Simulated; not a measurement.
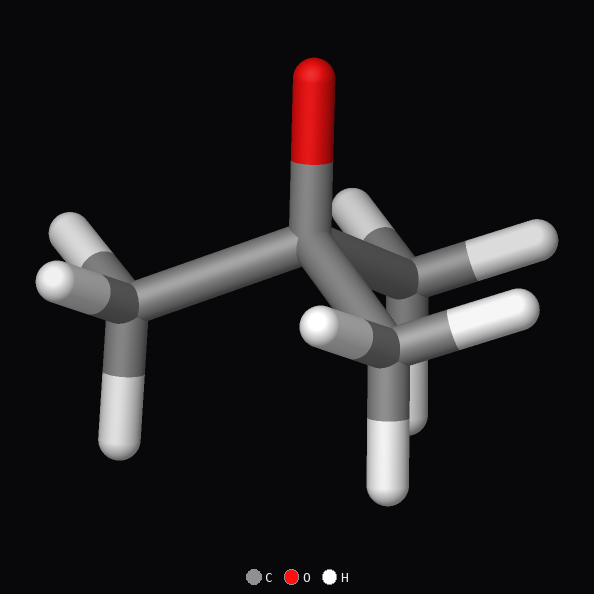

Simulated data, not a measurement (program: the program).

The picture shows a molecular structure as a stick model. Every bond is drawn as one stick, whatever its order.

State: charge −1, singlet.

Describe the molecule.

The species is C₄H₉O⁻. As SMILES it reads `CC(C)(C)[O-]`. It has no ring. This geometry has C3v symmetry. Coordination: 4 C tetrahedral.

Run time: a run of the PBE0-D4/def2-TZVPD relaxation behind this (14 atoms in its input) took 31 s on 4 threads of Arm Neoverse V1. The host was shared, so the time is rough. The program was a development build.
